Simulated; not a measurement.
# Be2C3: single-point calculation

- system: Be2C3 (10 atoms in the cell)
- method: DFT PBE, scalar-relativistic, plane waves, PAW, spin-polarised

The structure was made by swapping elements on the sites of another compound; it need not be a known phase. It belongs to a series of runs on one base structure; here: corundum type (R-3c, No. 167). Figures and captions count atoms from 1; the log counts them from 0 in places.

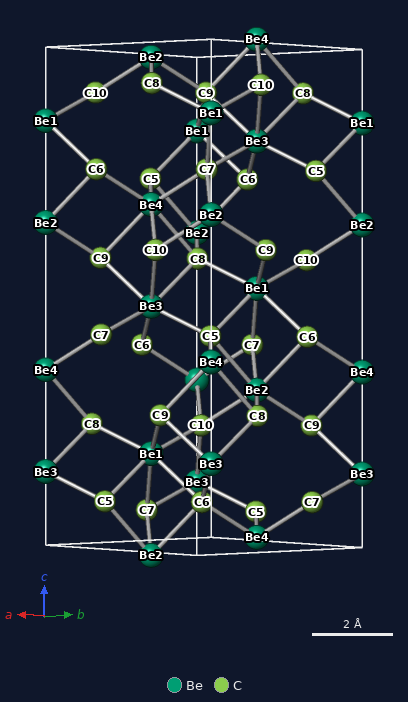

Fig. 1: The input geometry (ball-and-stick view of the cell 3 times as large as that of the calculation, set on its symmetry axes, seen at an oblique angle; atoms are numbered from 1 in the order of the input).

Input:
```yaml
crystal:
  lattice:
    - [2.3040212036, 1.3302272621, 4.1936645868]
    - [-2.3040212036, 1.3302272621, 4.1936645868]
    - [0.0, -2.6604545243, 4.1936645868]
  atoms:
    - { symbol: Be, position: [0.85218, 0.85218, 0.85218] }
    - { symbol: Be, position: [0.64782, 0.64782, 0.64782] }
    - { symbol: Be, position: [0.14782, 0.14782, 0.14782] }
    - { symbol: Be, position: [0.35218, 0.35218, 0.35218] }
    - { symbol: C, position: [0.05625, 0.44375, 0.75], spin: 1.0 }
    - { symbol: C, position: [0.75, 0.05625, 0.44375], spin: 1.0 }
    - { symbol: C, position: [0.44375, 0.75, 0.05625], spin: 1.0 }
    - { symbol: C, position: [0.94375, 0.55625, 0.25], spin: 1.0 }
    - { symbol: C, position: [0.25, 0.94375, 0.55625], spin: 1.0 }
    - { symbol: C, position: [0.55625, 0.25, 0.94375], spin: 1.0 }
basis:
  ecutwfc: 420
kpoints:
  mp_grid: { grid: [6, 6, 6] }
hamiltonian:
  xc: pbe
scf:
  occupations: { method: gaussian, width: 0.1 }
  lower_state_search: "off"
output:
  forces: true
  stress: true
  eigenvalues: true
  populations: true
magnetization:
  spin_polarized: true
```

Machine: 1 thread of Arm Neoverse V1, 112 GiB of memory available, shared host.

Run as:
```bash
dft run input.yaml --threads 1 --pin off --max-ram 2560MiB --backend cpu --events-out ev --progress --plain --runs-dir out
```

Output:
```
Engine: dft, aarch64-unknown-linux-gnu
Pseudopotentials: kind: paw
Pseudopotential: Be, paw, valence charge 2, recommended cutoff 420 eV (normal), Be.paw
Pseudopotential: C, paw, valence charge 4, recommended cutoff 420 eV (normal), C.paw
Functional definition: PBE
  parameter kappa = 0.804
  parameter beta = 0.06672455060314922
  exchange = pbe_x(kappa = kappa, mu = beta*pi^2/3)
  correlation = pbe_c(beta = beta)
Crystal: 10 atoms, lattice volume = 77.118 Å³
Basis set: ecut = 420 eV, 1521 PW (Γ), exchange–correlation on 72×72×72 points (8 copies of the dense FFT grid, shifted against one another)
Bands: 29, of which v1, the nominal top of the filled ones, is band 16 counted from 1 (15 counted from 0)
Symmetry: 12 space group operations
Space group: R-3c (ITA 167), of the structure as read, at distance tolerance 4.3e-5 Å
Magnetic group: BNS 167.103 (UNI 1333), of the structure as read, at distance tolerance 4.3e-5 Å
k-points: 32 of 216
Non-local potential: Be, projectors of the file, l = 0: 2, l = 1: 2, l = 2: 1
Non-local potential: C, projectors of the file, l = 0: 2, l = 1: 2, l = 2: 1
PAW form: soft (Blöchl's): semilocal exchange-correlation on the pseudo side does not see the compensation charge
PAW one-centre angular grid: Be, 110 points (default); XC on 64 Gauss nodes
PAW one-centre angular grid: C, 110 points (default); XC on 64 Gauss nodes
Initial density: superposition of atomic densities (chi_scale 0.1, normalization cell, long waves kept (reshape's long-wave potential 0.00 eV rms))
Starting moments: Σ|m| = 6 μB on 6 of 10 sites
Initial wavefunctions: pseudopotential atomic-orbital guess
Functional: x = pbe(κ = 0.804, μ = 0.2195149727645171), c = pbe(β = 0.06672455060314922)
SCF iter   1: F=—  HF=-1855.566266 eV  |F-HF|=—  |Δ(HF+E_count)|=         —  Δρ=4.42e-2 (↑3.96e-2 ↓4.42e-2)  dr2=1.91e0  dr2_m=7.30e-1  M=2.256 μB ∫|m|=2.256 μB  β_m=0.30  ethr=3.10e-3  ⟨swp⟩=7.9  Hψ=10331  notcnv=0  defer=24
preconditioner: auto → Kerker (q_TF=auto, 2.356 Å⁻¹)  [metal: Δε(μ)=0.029 eV  Ē_g=11.398 eV  σ=0.100 eV  W_gap=0.16  n_scr=14 (ndim 8)  ℏωp=23.9 eV  f_vac=0.000  D(μ)=4.15/eV (n_scr^D=46)]
spin=Collinear: Kerker preconditioning applied to the charge; magnetization (m = ρ↑ − ρ↓) channel mixes plain (no charge-response kernel on spin).
SCF iter   2: F=—  HF=-1855.604021 eV  |F-HF|=—  |Δ(HF+E_count)|=   3.78e-2  Δρ=3.48e-2 (↑3.06e-2 ↓3.48e-2)  dr2=1.13e0  dr2_m=4.73e-1  M=1.917 μB ∫|m|=1.917 μB  β_m=0.30  ethr=3.10e-3  ⟨swp⟩=1.0  Hψ=2368  notcnv=0  defer=70
SCF iter   3: F=—  HF=-1855.426581 eV  |F-HF|=—  |Δ(HF+E_count)|=   1.77e-1  Δρ=2.08e-2 (↑2.05e-2 ↓2.08e-2)  dr2=4.03e-2  dr2_m=2.83e-1  M=1.703 μB ∫|m|=1.703 μB  β_m=0.30  ethr=3.10e-3  ⟨swp⟩=2.9  Hψ=3034  notcnv=0  defer=70
SCF iter   4: F=—  HF=-1855.564156 eV  |F-HF|=—  |Δ(HF+E_count)|=   1.38e-1  Δρ=1.64e-2 (↑1.62e-2 ↓1.64e-2)  dr2=2.49e-2  dr2_m=1.78e-1  M=1.531 μB ∫|m|=1.531 μB  β_m=0.30  ethr=1.26e-4  ⟨swp⟩=1.0  Hψ=1707  notcnv=0  defer=320
SCF iter   5: F=—  HF=-1855.652753 eV  |F-HF|=—  |Δ(HF+E_count)|=   8.86e-2  Δρ=1.31e-2 (↑1.31e-2 ↓1.28e-2)  dr2=7.84e-4  dr2_m=1.18e-1  M=1.357 μB ∫|m|=1.357 μB  β_m=0.30  ethr=7.77e-5  ⟨swp⟩=2.5  Hψ=2446  notcnv=0  defer=320
SCF iter   6: F=—  HF=-1855.706876 eV  |F-HF|=—  |Δ(HF+E_count)|=   5.41e-2  Δρ=1.10e-2 (↑1.10e-2 ↓1.08e-2)  dr2=5.03e-4  dr2_m=8.36e-2  M=1.185 μB ∫|m|=1.185 μB  β_m=0.30  ethr=2.45e-6  ⟨swp⟩=2.0  Hψ=2592  notcnv=0  defer=320
SCF iter   7: F=—  HF=-1855.744784 eV  |F-HF|=—  |Δ(HF+E_count)|=   3.79e-2  Δρ=9.32e-3 (↑9.21e-3 ↓9.32e-3)  dr2=8.07e-5  dr2_m=6.07e-2  M=1.027 μB ∫|m|=1.027 μB  β_m=0.30  ethr=1.57e-6  ⟨swp⟩=2.0  Hψ=2586  notcnv=0  defer=320
SCF iter   8: F=—  HF=-1855.771739 eV  |F-HF|=—  |Δ(HF+E_count)|=   2.70e-2  Δρ=7.97e-3 (↑7.97e-3 ↓7.96e-3)  dr2=1.16e-4  dr2_m=4.48e-2  M=0.889 μB ∫|m|=0.889 μB  β_m=0.30  ethr=2.52e-7  ⟨swp⟩=2.4  Hψ=3047  notcnv=0  defer=320
Mixer restart at iter 8: flushing history
spin-set hold released at iteration 8 (site moments contracting): the magnetisation degrees of freedom join the quasi-Newton model from the next iteration; the mixer history was flushed
SCF iter   9: F=—  HF=-1855.791341 eV  |F-HF|=—  |Δ(HF+E_count)|=   1.96e-2  Δρ=6.87e-3 (↑6.87e-3 ↓6.84e-3)  dr2=1.38e-4  dr2_m=3.31e-2  M=0.771 μB ∫|m|=0.771 μB  β_m=0.35  ethr=2.52e-7  ⟨swp⟩=2.1  Hψ=2653  notcnv=0  defer=320
SCF iter  10: F=—  HF=-1855.834357 eV  |F-HF|=—  |Δ(HF+E_count)|=   4.30e-2  Δρ=3.19e-3 (↑3.19e-3 ↓3.19e-3)  dr2=4.95e-5  dr2_m=7.16e-3  M=0.381 μB ∫|m|=0.382 μB  β_m=0.72  ethr=2.52e-7  ⟨swp⟩=3.0  Hψ=3670  notcnv=0  defer=320
SCF iter  11: F=—  HF=-1855.846551 eV  |F-HF|=—  |Δ(HF+E_count)|=   1.22e-2  Δρ=4.30e-4 (↑4.19e-4 ↓4.30e-4)  dr2=2.70e-5  dr2_m=1.12e-4  M=0.034 μB ∫|m|=0.038 μB  β_m=0.86  ethr=1.55e-7  ⟨swp⟩=3.0  Hψ=3713  notcnv=0  defer=320
SCF iter  12: F=—  HF=-1855.846770 eV  |F-HF|=—  |Δ(HF+E_count)|=   2.19e-4  Δρ=1.58e-4 (↑1.58e-4 ↓1.41e-4)  dr2=6.67e-7  dr2_m=1.55e-5  M=0.010 μB ∫|m|=0.013 μB  β_m=0.93  ethr=8.43e-8  ⟨swp⟩=2.0  Hψ=2725  notcnv=0  defer=320
SCF iter  13: F=—  HF=-1855.846806 eV  |F-HF|=—  |Δ(HF+E_count)|=   3.62e-5  Δρ=3.59e-5 (↑3.59e-5 ↓2.51e-5)  dr2=1.25e-7  dr2_m=5.86e-7  M=0.002 μB ∫|m|=0.002 μB  β_m=0.96  ethr=2.09e-9  ⟨swp⟩=3.1  Hψ=3393  notcnv=0  defer=320
iter 14 did not close the SCF: its close was put off for a magnetic moment that had not settled (scf_convergence_deferred on its scf_iter line)
SCF iter  14: F=-1855.846808 eV  HF=-1855.846808 eV  |F-HF|=2.01e-8  |Δ(HF+E_count)|=   1.46e-6  Δρ=4.74e-6 (↑4.74e-6 ↓4.48e-6)  dr2=1.76e-9  dr2_m=1.43e-8  M=-0.000 μB ∫|m|=0.000 μB  β_m=0.98  ethr=3.13e-10  ⟨swp⟩=11.2  Hψ=10162  notcnv=0
iter 15 did not close the SCF: its close was put off for a magnetic moment that had not settled (scf_convergence_deferred on its scf_iter line)
SCF iter  15: F=-1855.846808 eV  HF=-1855.846808 eV  |F-HF|=9.37e-10  |Δ(HF+E_count)|=   3.14e-8  Δρ=1.03e-6 (↑1.00e-6 ↓1.03e-6)  dr2=4.55e-11  dr2_m=7.13e-10  M=-0.000 μB ∫|m|=0.000 μB  β_m=0.99  ethr=5.49e-12  ⟨swp⟩=1.0  Hψ=5451  notcnv=0
SCF iter  16: F=-1855.846808 eV  HF=-1855.846808 eV  |F-HF|=2.05e-11  |Δ(HF+E_count)|=   1.50e-9  Δρ=1.77e-7 (↑1.77e-7 ↓1.16e-7)  dr2=2.56e-12  dr2_m=1.34e-11  M=-0.000 μB ∫|m|=0.000 μB  ethr=1.00e-12  ⟨swp⟩=1.0  Hψ=4686  notcnv=0
WARN: the starting moments were not kept: the SCF closed with an absolute magnetisation of 8.1e-6 μB, where they sum to 6 μB in size (6 sites). That is at most 0.1 of that sum. Measured as dr2_m measures the in/out step, that magnetisation stands 5.3e-12 eV from none, at or under the dr2_threshold of 1.0e-7 eV: it is no larger than a step whose dr2_m would equal this threshold. The system may hold no moment; this SCF shows only that its start led to no more than that. To try another start: raise the starting moments (crystal.atoms[].spin, magnetization.per_species, magnetization.initial_magnetization, or on a non-collinear deck that types none of these the spinor_matrix: blocks that start its atoms; where the total moment is fixed, keep their sum and leave initial_magnetization as it is; typed ones take the place of any that the run laid by itself, positive ones on a crystal's lanthanoids without a Hubbard term where scf.initial_density.shell_occupations: [] is typed) or, if the notice of its spin-set hold's release reads "site moments contracting" or "site moments show no strong build", lengthen the hold (scf.mixing.spin_hold: { on: { confirm: 4 } }). Each may lead to a state that holds a moment. A second SCF, from the converged charge density, with the starting moments and any scf.initial_density.shell_occupations laid on it anew, would have followed, and was not run: the deck does not ask for one (magnetization.retry_lost_moments is false, the default). To let it run, set magnetization.retry_lost_moments: true and run the deck again, where that key's refused combinations let it; where memory then withholds it, that run's warning says so.
SCF 1 converged in 16 iterations: F = -1855.846808 eV  dr2 = 2.56e-12
  greatest PAW one-centre occupation: 0.732 electrons in one spin orbital (limit 2), on the C atom at site 9 (counted from 0), in its partial waves of l = 0
```

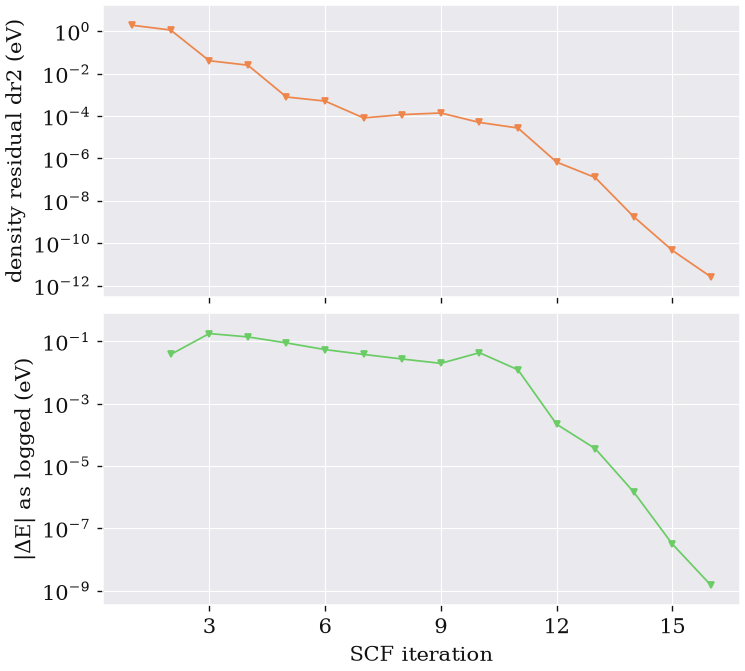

Fig. 2: Convergence of the self-consistent field: density residual dr2 and size of the energy change against the SCF iteration. The residual falls almost steadily, with no more than small rises.

```
SCF converged after 16 iterations
Magnetization: -0.0000 μB (16.0000 up, 16.0000 down)
Absolute magnetization: 0.0000 μB (∫|ρ↑−ρ↓|, with the PAW one-centre terms)
Spin contamination: 0.0000 ħ² per cell (⟨S²⟩ above its minimum at these occupations)
Per-site moments (μB) at R_I (Å): [(-1.256068570601545e-7, 0.7407596252101466), (-1.2560685705850833e-7, 0.7407596252101469), (-1.2560685705701517e-7, 0.7407596252101467), (-1.2560685707787627e-7, 0.7407596252101467), (-3.030247969477402e-7, 0.7407596252101469), (-3.030247969513797e-7, 0.7407596252101467), (-3.0302479695256023e-7, 0.7407596252101467), (-3.030247969448753e-7, 0.7407596252101469), (-3.0302479695954836e-7, 0.7407596252101466), (-3.030247969457075e-7, 0.7407596252101469)]
Free energy (F): -1855.846808 eV
Harris-Foulkes:  -1855.846808 eV  (|F-HF|=2.05e-11)
Internal energy: -1855.820883 eV  (E = F + TS)
E sigma→0 (E₀):  -1855.833845 eV
Entropy (-TS):   -0.025925 eV (-2.593 meV/atom)
Fermi energy:    7.604937 eV
--- Per-component energies (eV) ---
  E_band       = 55.015398
  E_kinetic    = 577.208496
  E_local      = -427.716328  (includes V_loc(G=0)·N_el)
  E_nonlocal   = 190.458923
  E_hartree    = 89.702702
  E_xc         = -358.443141
  E_vxc        = -428.372045  (∫ρ·V_xc dr)
  E_paw        = -826.334324  (= ΣΔE_a)
  E_vpaw       = -35.969073  (= ΣTr[D̂ρ^β])
  E_aug_tail   = 0.000018  (compensation charges beyond the density's cutoff)
  E_ewald      = -1100.697228
  E_smearing   = -0.025925  (= −TS)
  E_closure    = 0.000000  (closes the sum)
  Σ components = -1855.846808   (vs F -1855.846808, Δ=0.00e0)
--- Forces (eV/Å), atoms counted from 1 ---
  atom   1  Be     0.00000000     0.00000000    -0.32824393
  atom   2  Be     0.00000000    -0.00000000     0.32824393
  atom   3  Be    -0.00000000    -0.00000000     0.32824393
  atom   4  Be    -0.00000000     0.00000000    -0.32824393
  atom   5  C      0.48418468    -0.00000000    -0.00000000
  atom   6  C     -0.24209234     0.41931624     0.00000000
  atom   7  C     -0.24209234    -0.41931624    -0.00000000
  atom   8  C     -0.48418468     0.00000000     0.00000000
  atom   9  C      0.24209234    -0.41931624    -0.00000000
  atom  10  C      0.24209234     0.41931624     0.00000000
  max |Σ_I F_I| component: 6.01e-17 eV/Å
--- Stress (GPa, compression-positive) ---
       12.881278       0.000000       0.000000
        0.000000      12.881278       0.000000
        0.000000       0.000000      -2.105611
  P = ⅓ Tr σ = 7.8856 GPa (78.856 kbar)
--- Band table (eV; the first three rows and the last of 64) ---
  k-point 0 ↑: bands = ["-7.4856", "-2.8366", "-1.8099", "-1.8099", "-0.5421", "-0.5421", "0.9094", "1.9790", "1.9790", "2.3837", "3.1325", "3.5622", "3.5622", "4.3771", "5.7207", "9.1054", "9.1054", "9.4990", "9.4990", "10.2194", "10.2194", "10.6737", "10.8575", "10.8575", "17.7725", "19.3614", "19.3614", "19.9231", "20.4557"]
  k-point 1 ↑: bands = ["-7.2778", "-3.1457", "-2.2417", "-1.9470", "-0.8701", "-0.6124", "1.1282", "1.8687", "1.9125", "2.4039", "3.0888", "4.0964", "5.0002", "5.3460", "6.0147", "8.0810", "8.8289", "9.3580", "9.4630", "9.5956", "9.8802", "10.6404", "10.8984", "10.9422", "17.8368", "19.1939", "19.2214", "20.3228", "20.5590"]
  k-point 2 ↑: bands = ["-6.6619", "-4.3765", "-2.2279", "-2.0622", "-1.4574", "-1.1472", "1.1975", "1.5372", "2.4183", "2.9487", "4.2802", "5.5591", "5.7565", "6.8269", "6.9132", "7.5365", "7.6061", "8.1441", "9.2148", "9.3902", "9.6682", "9.9778", "10.6191", "10.7929", "18.0574", "18.8029", "19.4661", "19.8855", "20.1931"]
  k-point 31 ↓: bands = ["-5.9473", "-5.9473", "-1.5714", "-1.5714", "-1.5714", "-1.5714", "2.3331", "2.3331", "4.1422", "4.1422", "4.1422", "4.1422", "5.1024", "5.1024", "6.9158", "6.9158", "7.7296", "7.7296", "7.7296", "7.7296", "10.5225", "10.5225", "10.5225", "10.5225", "17.2921", "17.2921", "20.8623", "20.8623", "20.8623"]
--- Löwdin populations: 10 sites ---
  site symbol       q [e]    m [muB]
     0     Be      0.4472    -0.0000
     1     Be      0.4472    -0.0000
     2     Be      0.4472    -0.0000
     3     Be      0.4472    -0.0000
     4      C      4.8776    -0.0000
     5      C      4.8776    -0.0000
     6      C      4.8776    -0.0000
     7      C      4.8776    -0.0000
     8      C      4.8776    -0.0000
     9      C      4.8776    -0.0000
  spilling = 0.029553 (of n_electrons = 32.000000)
```

File populations.tsv:
```
# site	symbol	l	j	q_up	q_dn
# orbitals = lowdin
# n_electrons = 32.000000
# spilling = 0.029553
0	Be	0_2S	-	0.223618	0.223618
1	Be	0_2S	-	0.223618	0.223618
2	Be	0_2S	-	0.223618	0.223618
3	Be	0_2S	-	0.223618	0.223618
4	C	0_2S	-	0.870810	0.870810
4	C	1_2P	-	1.567969	1.567970
5	C	0_2S	-	0.870810	0.870810
5	C	1_2P	-	1.567969	1.567970
6	C	0_2S	-	0.870810	0.870810
6	C	1_2P	-	1.567969	1.567970
7	C	0_2S	-	0.870810	0.870810
7	C	1_2P	-	1.567969	1.567970
8	C	0_2S	-	0.870810	0.870810
8	C	1_2P	-	1.567969	1.567970
9	C	0_2S	-	0.870810	0.870810
9	C	1_2P	-	1.567969	1.567970
```

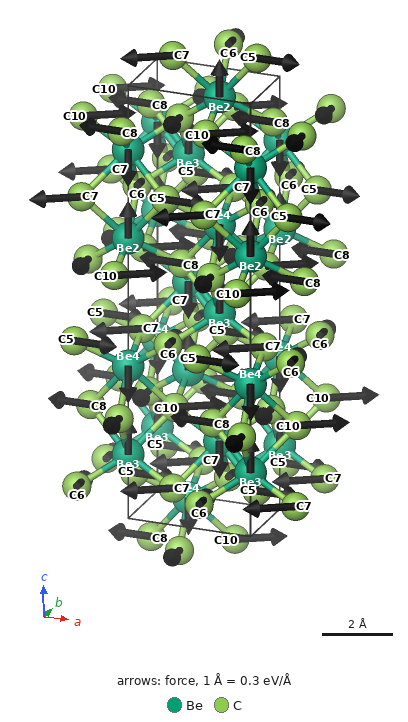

Fig. 3: Forces on the atoms as black arrows (ball-and-stick view of the cell 3 times as large as that of the calculation, set on its symmetry axes, seen slightly off an axis; bonded neighbours outside the cell are drawn too; atoms are numbered from 1 in the order of the input). The largest act on all 6 C atoms (0.48 eV/Å); all 4 Be atoms (0.33 eV/Å). The geometry is not a stationary point of this energy.

Results in brief:

| quantity | value |
| --- | --- |
| outcome | converged |
| space group (tolerance 0.01 Å) | R-3c (167) |
| electrons treated | 32 |
| free energy | −1855.8468 eV |
| Fermi energy | 7.605 eV |
| gap on the k-point mesh | none (metallic) |
| net moment of the cell | 0.00 μB |
| integrated absolute moment | 0.00 μB |
| pressure | 7.89 GPa |
| largest force (length of the vector) | 0.484 eV/Å |
| wall time | 20 s |
| peak memory | 0.4 GiB |

Remarks:

Warnings of the run: some starting moments were not kept.
